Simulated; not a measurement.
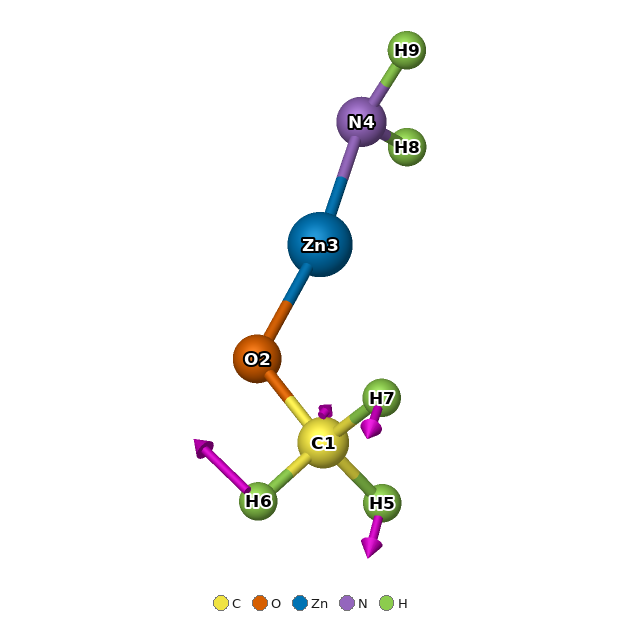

The arrows show one normal mode. Harmonic vibrations computed with RKS PBE0-D4/def2-TZVP at a stationary point of the same level.

> Describe the motion.

Mostly H–C–O bending.

> At what wavenumber does it lie?

1200 cm⁻¹; it is mode 12 of 21 counted from the lowest.

The PBE0-D4/def2-TZVP vibrational analysis behind this (9 atoms in its input) needed 45 s on 4 threads of AMD EPYC 9R45. The host was shared, so the time is rough. The program was a development build.
